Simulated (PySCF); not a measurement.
## Electronic structure of C₂H₂S (Thioketene) in real space

```yaml
atoms:
  - { symbol: C, position_ang: [-0.5986, -0.0440, 0.0026] }
  - { symbol: C, position_ang: [0.7115, 0.0025, -0.0295] }
  - { symbol: S, position_ang: [2.2691, 0.0585, -0.0682] }
  - { symbol: H, position_ang: [-1.1845, 0.8735, 0.1068] }
  - { symbol: H, position_ang: [-1.1226, -1.0010, -0.0737] }
```

Geometry: PBE0-D3(BJ)/def2-SVP.

Level of theory: PBE0/pcSseg-1, SCF density, gas phase, non-relativistic (PySCF 2.14.0).

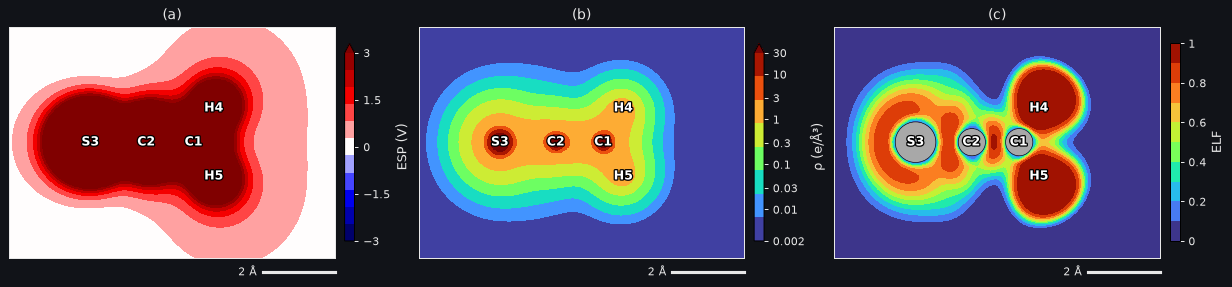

Figure 1. (a) electrostatic potential; (b) electron density; (c) electron localisation function on the molecular plane. Grey discs cover the atomic cores in the ELF map.

Describe what can be read from this map.

- Atoms in the plane: C, S and H.
- C–C (1.31 Å): ρ at the midpoint is about 2.3 e/Å³; the ELF peaks at about 0.90 between the atoms; a short, multiple covalent bond.
- C–S (1.56 Å): ρ at the midpoint is about 1.7 e/Å³; the ELF peaks at about 0.90 between the atoms (localised, covalent bonding).
- C–H (1.09 Å): ρ is about 1.9 e/Å³ halfway; the ELF climbs to about 1 towards the hydrogen, as it does in any bond to H: an ordinary covalent bond to hydrogen.
- The ELF also peaks beside S3, away from the bonds: lone-pair regions.
- The potential has no marked negative region in this plane.

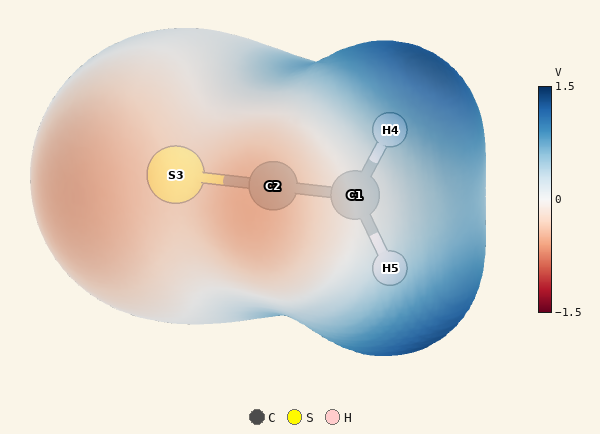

Figure 2. The electrostatic potential painted on the density surface at 0.002 e/bohr³, seen at a tilt; red is negative and blue positive.

Where is the surface potential most negative and most positive?

The most negative region (about −0.6 V) lies over S3, the most positive (about +1.3 V) over H4 and H5.

What dipole moment does the calculation give?

Its dipole moment is 1.16 D.

Time and hardware: the PBE0/pcSseg-1 NMR shielding run behind this (5 atoms in its input) took 5.9 s (wall time) on one thread of Arm Neoverse N1, with a peak memory of 0.31 GiB. The host was shared with other jobs, which can slow a run.
